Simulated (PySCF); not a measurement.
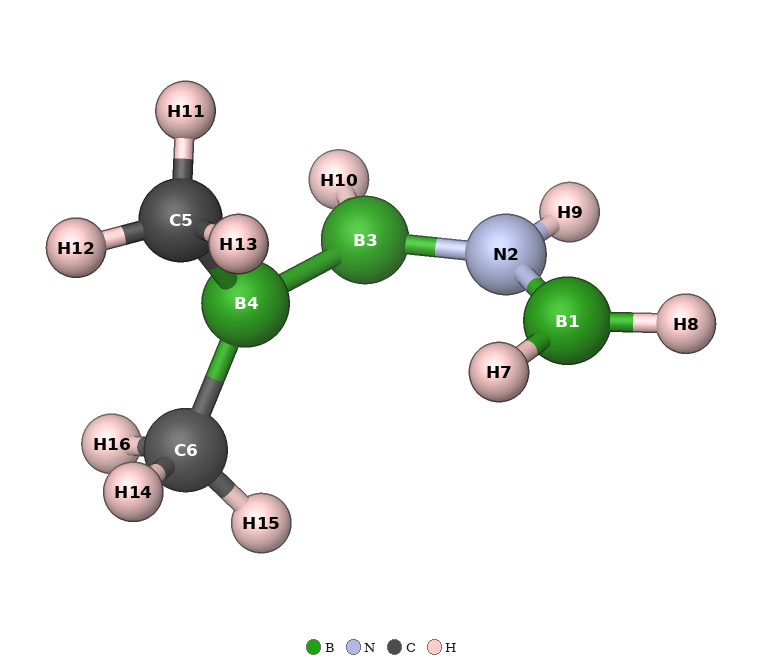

The geometry was computed by an optimisation with GFN2-xTB. No frequency run is at hand to confirm it as a minimum. Method: B3LYP/pcJ-1 indirect spin-spin coupling, non-relativistic, gas phase (PySCF 2.14.0). Isotopes: 11B, 13C, 1H, 15N.

Give the spin–spin coupling constants of these pairs, with the number of bonds between them: B1/B3, B3/C5, B3/H9, B3/H8, B4/H9.

| pair | bonds apart | J (Hz) |
| --- | --- | --- |
| B1, B3 | 2 | 2.8 |
| B3, C5 | 2 | 6.0 |
| B3, H9 | 2 | −4.2 |
| B3, H8 | 3 | 7.3 |
| B4, H9 | 3 | 7.3 |

The geometry is semi-empirical. Around B such bond lengths and angles can be off by a tenth of an ångström or more and by several degrees, and values that hang on the shape move with them.

Timing: the B3LYP/pcJ-1 indirect spin-spin coupling run behind this (16 atoms in its input) took 47 s on one thread of Intel Xeon 6975P-C, with a peak memory of 1 GiB. The host was shared, so the time is rough.
